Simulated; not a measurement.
**Geometry relaxation, with input and output: EuIO (part 1 of 5)**

The run: geometry relaxation of EuIO (6 atoms in the cell). Method and program: DFT PBEsol+U, scalar-relativistic, plane waves, PAW, Ueff = 7 eV on Eu f, spin-polarised.

The structure was built on a prototype by a generator; it need not be a known phase. Figures and captions count atoms from 1; the log counts them from 0 in places.

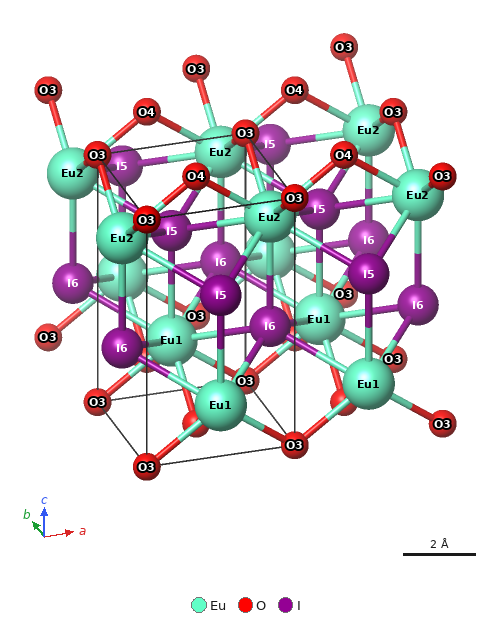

*The structure as given in the input (ball-and-stick view of the cell of the calculation, repeated 2 × 2 × 1, seen at an oblique angle; atoms are numbered from 1 in the order of the input). An atom can appear more than once, as a periodic image.*

**Input**
```yaml
crystal:
  lattice:
    - [4.37787218, 0.0, 0.0]
    - [0.0, 4.37787218, 0.0]
    - [0.0, 0.0, 7.71826322]
  atoms:
    - { symbol: Eu, position: [0.5, 0.0, 0.2058], spin: 7.39 }
    - { symbol: Eu, position: [0.0, 0.5, 0.7942], spin: 7.39 }
    - { symbol: O, position: [0.0, 0.0, 0.0], spin: -0.87 }
    - { symbol: O, position: [0.5, 0.5, 0.0], spin: -0.87 }
    - { symbol: I, position: [0.5, 0.0, 0.6497], spin: -0.15 }
    - { symbol: I, position: [0.0, 0.5, 0.3503], spin: -0.15 }
basis:
  ecutwfc: 420
kpoints:
  mp_grid: { grid: [4, 4, 4] }
hamiltonian:
  xc: pbesol
  hubbard: { sites: [{ species: Eu, l: f, u_eff: 7.0 }] }
scf:
  occupations: { method: gaussian, width: 0.1 }
output:
  forces: true
  stress: true
  eigenvalues: true
  populations: true
  hubbard: { sites: [{ species: Eu, l: f }] }
magnetization:
  spin_polarized: true
relax:
  adjacent_minimum: "off"
  f_tol: 0.05
  max_steps: 80
  cell: { stress_tol: 0.5 }
```

Launched with:
```bash
dft run input.yaml --threads 8 --pin off --max-ram 14336MiB --backend cpu --events-out ev --progress --plain --runs-dir out
```

**Log**
```
Eu: projections on atomic orbitals take those of the free atom [Kr 4d10] 4f7 5s2 5p6 5d0 6s2, of charge +0.00 (hamiltonian.pseudopotentials.projection_atoms); the dataset's partial waves leave at most 1.0e-3 of an orbital's norm unspanned inside its sphere
O: projections on atomic orbitals take those of the free atom [He] 2s2 2p4, of charge +0.00 (hamiltonian.pseudopotentials.projection_atoms); the dataset's partial waves leave at most 1.9e-8 of an orbital's norm unspanned inside its sphere
I: projections on atomic orbitals take those of the free atom [Kr] 4d10 5s2 5p5, of charge +0.00 (hamiltonian.pseudopotentials.projection_atoms); the dataset's partial waves leave at most 9.4e-6 of an orbital's norm unspanned inside its sphere
Engine: dft, aarch64-unknown-linux-gnu
Pseudopotentials: kind: paw
Pseudopotential: Eu, paw, valence charge 17, recommended cutoff 420 eV (normal), Eu.paw
Pseudopotential: O, paw, valence charge 6, recommended cutoff 420 eV (normal), O.paw
Pseudopotential: I, paw, valence charge 17, recommended cutoff 420 eV (normal), I.paw
Functional definition: PBEsol
  exchange = pbesol_x
  correlation = pbesol_c
Crystal: 6 atoms, lattice volume = 147.926 Å³
Basis set: ecut = 420 eV, 2937 PW (Γ), exchange–correlation on 60×60×108 points (8 copies of the dense FFT grid, shifted against one another)
Bands: 59, of which v1, the nominal top of the filled ones, is band 40 counted from 1 (39 counted from 0)
Symmetry: 16 space group operations
Space group: P4/nmm (ITA 129), of the structure as read, at distance tolerance 5.3e-5 Å
Magnetic group: BNS 129.411 (UNI 1071), of the structure as read, at distance tolerance 5.3e-5 Å
k-points: 18 of 64
Non-local potential: Eu, projectors of the file, l = 0: 3, l = 1: 2, l = 2: 2, l = 3: 3
Non-local potential: O, projectors of the file, l = 0: 2, l = 1: 2, l = 2: 1
Non-local potential: I, projectors of the file, l = 0: 2, l = 1: 2, l = 2: 2, l = 3: 2
PAW form: soft (Blöchl's): semilocal exchange-correlation on the pseudo side does not see the compensation charge
PAW frozen core: Eu, regenerated for the run's functional, and the local potential with it (the file was generated under x = pbe(κ = 0.804, μ = 0.2195149727645171), c = pbe(β = 0.06672455060314922))
PAW frozen core: O, regenerated for the run's functional, and the local potential with it (the file was generated under x = pbe(κ = 0.804, μ = 0.2195149727645171), c = pbe(β = 0.06672455060314922))
PAW frozen core: I, regenerated for the run's functional, and the local potential with it (the file was generated under x = pbe(κ = 0.804, μ = 0.2195149727645171), c = pbe(β = 0.06672455060314922))
PAW one-centre angular grid: Eu, 590 points (default); XC on 64 Gauss nodes
PAW one-centre angular grid: O, 110 points (default); XC on 64 Gauss nodes
PAW one-centre angular grid: I, 590 points (default); XC on 64 Gauss nodes
Initial density: superposition of atomic densities (chi_scale 0.1, normalization cell, long waves kept (reshape's long-wave potential 0.96 eV rms))
Starting moments: Σ|m| = 16.82 μB on 6 of 6 sites
Initial wavefunctions: pseudopotential atomic-orbital guess
Functional: x = pbesol(κ = 0.804, μ = 0.12345679012345678), c = pbesol(β = 0.046)
SCF iter   1: F=—  HF=-33314.890802 eV  |F-HF|=—  |Δ(HF+E_count)|=         —  Δρ=2.26e-1 (↑2.26e-1 ↓1.75e-1)  dr2=6.89e0  dr2_m=5.39e1  M=12.001 μB ∫|m|=16.540 μB  β_m=1.00  ethr=3.10e-3  ⟨swp⟩=6.8  Hψ=8942  notcnv=0  defer=4
preconditioner: auto → Kerker (q_TF=auto, 2.463 Å⁻¹)  [metal: Δε(μ)=0.007 eV  Ē_g=13.241 eV  σ=0.100 eV  W_gap=0.04  n_scr=38 (ndim 8)  ℏωp=22.8 eV  f_vac=0.000  D(μ)=4.24/eV (n_scr^D=36)]
spin=Collinear: Kerker preconditioning applied to the charge; magnetization (m = ρ↑ − ρ↓) channel mixes plain (no charge-response kernel on spin).
SCF iter   2: F=—  HF=-33302.671391 eV  |F-HF|=—  |Δ(HF+E_count)|=    1.22e1  Δρ=3.78e-2 (↑3.78e-2 ↓1.89e-2)  dr2=2.90e0  dr2_m=8.54e-1  M=12.000 μB ∫|m|=16.190 μB  β_m=0.30  ethr=3.10e-3  ⟨swp⟩=3.3  Hψ=4730  notcnv=0  defer=291
SCF iter   3: F=—  HF=-33309.763695 eV  |F-HF|=—  |Δ(HF+E_count)|=    7.09e0  Δρ=1.33e-2 (↑1.33e-2 ↓1.06e-2)  dr2=9.44e-1  dr2_m=1.32e-1  M=12.000 μB ∫|m|=15.885 μB  β_m=0.30  ethr=3.10e-3  ⟨swp⟩=3.5  Hψ=4471  notcnv=0  defer=290
SCF iter   4: F=—  HF=-33314.283170 eV  |F-HF|=—  |Δ(HF+E_count)|=    4.52e0  Δρ=1.37e-2 (↑1.37e-2 ↓7.65e-3)  dr2=4.52e-1  dr2_m=1.13e-1  M=12.000 μB ∫|m|=16.055 μB  β_m=0.30  ethr=1.18e-3  ⟨swp⟩=3.4  Hψ=3926  notcnv=0  defer=287
SCF iter   5: F=—  HF=-33316.570713 eV  |F-HF|=—  |Δ(HF+E_count)|=    2.29e0  Δρ=5.35e-3 (↑4.88e-3 ↓5.35e-3)  dr2=9.56e-2  dr2_m=2.02e-2  M=12.000 μB ∫|m|=15.879 μB  β_m=0.30  ethr=5.65e-4  ⟨swp⟩=3.1  Hψ=3805  notcnv=0  defer=277
SCF iter   6: F=—  HF=-33317.745566 eV  |F-HF|=—  |Δ(HF+E_count)|=    1.17e0  Δρ=4.35e-3 (↑3.54e-3 ↓4.35e-3)  dr2=4.28e-2  dr2_m=1.64e-2  M=12.000 μB ∫|m|=15.885 μB  β_m=0.30  ethr=1.20e-4  ⟨swp⟩=2.5  Hψ=3816  notcnv=0  defer=277
SCF iter   7: F=—  HF=-33318.186668 eV  |F-HF|=—  |Δ(HF+E_count)|=   4.41e-1  Δρ=3.41e-3 (↑2.81e-3 ↓3.41e-3)  dr2=1.47e-2  dr2_m=1.14e-2  M=12.000 μB ∫|m|=15.831 μB  β_m=0.30  ethr=5.35e-5  ⟨swp⟩=2.2  Hψ=2651  notcnv=0  defer=277
SCF iter   8: F=—  HF=-33318.398688 eV  |F-HF|=—  |Δ(HF+E_count)|=   2.12e-1  Δρ=2.96e-3 (↑2.32e-3 ↓2.96e-3)  dr2=2.93e-3  dr2_m=8.95e-3  M=12.000 μB ∫|m|=15.800 μB  β_m=0.30  ethr=1.84e-5  ⟨swp⟩=2.1  Hψ=3597  notcnv=0  defer=277
SCF iter   9: F=—  HF=-33318.496482 eV  |F-HF|=—  |Δ(HF+E_count)|=   9.78e-2  Δρ=2.33e-3 (↑1.93e-3 ↓2.33e-3)  dr2=2.26e-3  dr2_m=5.43e-3  M=12.000 μB ∫|m|=15.803 μB  β_m=0.30  ethr=3.66e-6  ⟨swp⟩=2.3  Hψ=3177  notcnv=0  defer=277
SCF iter  10: F=—  HF=-33318.545237 eV  |F-HF|=—  |Δ(HF+E_count)|=   4.88e-2  Δρ=2.04e-3 (↑2.04e-3 ↓1.65e-3)  dr2=8.35e-4  dr2_m=4.52e-3  M=12.000 μB ∫|m|=15.777 μB  β_m=0.30  ethr=2.83e-6  ⟨swp⟩=2.4  Hψ=3403  notcnv=0  defer=277
SCF iter  11: F=—  HF=-33318.570540 eV  |F-HF|=—  |Δ(HF+E_count)|=   2.53e-2  Δρ=1.42e-3 (↑1.04e-3 ↓1.42e-3)  dr2=1.17e-3  dr2_m=1.82e-3  M=12.000 μB ∫|m|=15.795 μB  β_m=0.30  ethr=1.04e-6  ⟨swp⟩=2.0  Hψ=3318  notcnv=0  defer=277
SCF iter  12: F=—  HF=-33318.582828 eV  |F-HF|=—  |Δ(HF+E_count)|=   1.23e-2  Δρ=1.38e-3 (↑1.38e-3 ↓1.08e-3)  dr2=3.17e-4  dr2_m=1.99e-3  M=12.000 μB ∫|m|=15.769 μB  β_m=0.30  ethr=1.04e-6  ⟨swp⟩=2.1  Hψ=2941  notcnv=0  defer=276
SCF iter  13: F=—  HF=-33318.589417 eV  |F-HF|=—  |Δ(HF+E_count)|=   6.59e-3  Δρ=1.10e-3 (↑1.10e-3 ↓8.38e-4)  dr2=2.48e-4  dr2_m=1.25e-3  M=12.000 μB ∫|m|=15.765 μB  β_m=0.30  ethr=3.96e-7  ⟨swp⟩=2.1  Hψ=2866  notcnv=0  defer=276
Mixer restart at iter 13: flushing history
spin-set hold released at iteration 13 (site moments contracting): the magnetisation degrees of freedom join the quasi-Newton model from the next iteration; the mixer history was flushed
SCF iter  14: F=—  HF=-33318.592842 eV  |F-HF|=—  |Δ(HF+E_count)|=   3.43e-3  Δρ=8.81e-4 (↑8.81e-4 ↓6.66e-4)  dr2=2.23e-4  dr2_m=7.91e-4  M=12.000 μB ∫|m|=15.761 μB  β_m=0.65  ethr=3.10e-7  ⟨swp⟩=2.0  Hψ=2793  notcnv=0  defer=276
SCF iter  15: F=—  HF=-33318.596735 eV  |F-HF|=—  |Δ(HF+E_count)|=   3.89e-3  Δρ=4.61e-4 (↑4.61e-4 ↓1.44e-4)  dr2=4.24e-4  dr2_m=9.90e-5  M=12.000 μB ∫|m|=15.742 μB  β_m=0.82  ethr=2.79e-7  ⟨swp⟩=2.2  Hψ=2939  notcnv=0  defer=276
SCF iter  16: F=—  HF=-33318.596774 eV  |F-HF|=—  |Δ(HF+E_count)|=   3.89e-5  Δρ=2.69e-4 (↑2.69e-4 ↓1.30e-4)  dr2=1.27e-4  dr2_m=2.14e-5  M=12.000 μB ∫|m|=15.751 μB  β_m=0.73  ethr=2.79e-7  ⟨swp⟩=2.0  Hψ=2929  notcnv=0  defer=276
SCF iter  17: F=—  HF=-33318.596756 eV  |F-HF|=—  |Δ(HF+E_count)|=   1.77e-5  Δρ=8.63e-5 (↑8.63e-5 ↓4.36e-5)  dr2=7.59e-5  dr2_m=8.55e-7  M=12.000 μB ∫|m|=15.742 μB  β_m=0.78  ethr=1.59e-7  ⟨swp⟩=1.8  Hψ=2429  notcnv=0  defer=276
SCF iter  18: F=—  HF=-33318.596754 eV  |F-HF|=—  |Δ(HF+E_count)|=   2.26e-6  Δρ=4.68e-5 (↑4.68e-5 ↓2.84e-5)  dr2=1.13e-5  dr2_m=4.04e-7  M=12.000 μB ∫|m|=15.744 μB  β_m=0.88  ethr=9.49e-8  ⟨swp⟩=1.9  Hψ=2192  notcnv=0  defer=276
SCF iter  19: F=—  HF=-33318.596753 eV  |F-HF|=—  |Δ(HF+E_count)|=   1.10e-6  Δρ=1.81e-5 (↑1.81e-5 ↓1.59e-5)  dr2=5.14e-6  dr2_m=7.30e-8  M=12.000 μB ∫|m|=15.744 μB  β_m=0.84  ethr=1.41e-8  ⟨swp⟩=2.0  Hψ=2744  notcnv=0  defer=276
SCF iter  20: F=—  HF=-33318.596752 eV  |F-HF|=—  |Δ(HF+E_count)|=   6.66e-7  Δρ=1.44e-5 (↑1.44e-5 ↓6.18e-6)  dr2=1.40e-6  dr2_m=6.37e-8  M=12.000 μB ∫|m|=15.744 μB  β_m=0.92  ethr=6.43e-9  ⟨swp⟩=1.5  Hψ=2120  notcnv=0  defer=276
SCF iter  21: F=-33318.596752 eV  HF=-33318.596752 eV  |F-HF|=3.23e-8  |Δ(HF+E_count)|=   1.18e-7  Δρ=7.33e-6 (↑7.33e-6 ↓2.43e-6)  dr2=7.28e-8  dr2_m=2.48e-8  M=12.000 μB ∫|m|=15.744 μB  ethr=1.25e-10  ⟨swp⟩=14.7  Hψ=13274  notcnv=0
SCF 1 converged in 21 iterations: F = -33318.596752 eV  dr2 = 7.28e-8
  greatest PAW one-centre occupation: 1.000 electrons in one spin orbital (limit 2), on the Eu atom at site 1 (counted from 0), in its partial waves of l = 0
relax step   1: F+E_penalty+E_count = -33318.59675179 eV  Δ(F+E_penalty+E_count) = +0.000e0 eV  max|allowed force component| = 2.295e0 eV/Å  Δτ_max = 0.0000 Å  P = -4.735 GPa  Ω = 147.926 Å³  (21 SCF iters, dr2 threshold 1.00e-7 eV, accepted)
Crystal: 6 atoms, lattice volume = 142.144 Å³
Basis set: ecut = 420 eV, 2785 PW (Γ), exchange–correlation on 60×60×108 points (8 copies of the dense FFT grid, shifted against one another)
Initial density: handed on by an earlier stage of this run
Starting moments: Σ|m| = 16.82 μB on 6 of 6 sites; this step starts from the density that it was given
Initial wavefunctions: those handed on with the density
iter 1 solved again at ethr=1.86e-3 eV; its pass at ethr=3.10e-3 eV (dr2=1.49e0 eV) is discarded
```

Run time: the PBEsol+U cell relaxation behind this (6 atoms in its input) needed 97 s of wall time on 8 threads of Arm Neoverse V2, with a peak memory of 1.4 GiB. The host was shared, so the time is rough. The program was a development build.
